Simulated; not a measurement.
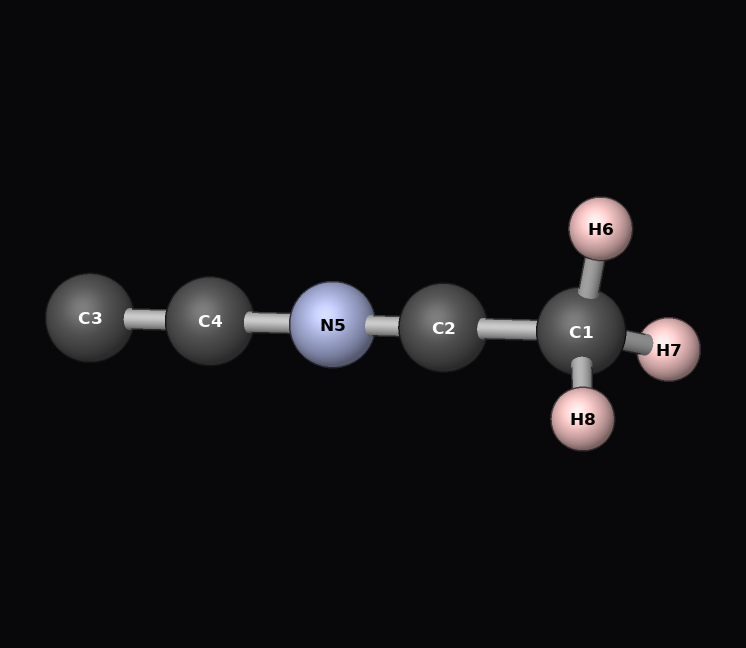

The questions are on Mulliken charges. The computed structure is the end point of a PBE0-D4/def2-TZVP optimisation. No frequency run is at hand to confirm it as a minimum. Method: RKS PBE0-D4/def2-TZVP.

> Which atom carries the highest charge (most positive or least negative)?

H6, H7, H8 (0.18 e).

> And the lowest?

C3 (−0.45 e).

Give the Mulliken charges atom by atom.

```csv
atom,value (e)
C1,−0.26
C2,−0.09
C3,−0.45
C4,0.11
N5,0.14
H6,0.18
H7,0.18
H8,0.18
```

Mulliken values depend strongly on the basis set and can even reverse the polarity of a bond.

Timing: the PBE0-D4/def2-TZVP run behind this (8 atoms in its input) took 33 s on 2 threads of Intel Xeon Platinum 8259CL. The host was shared, and the program was a development build.
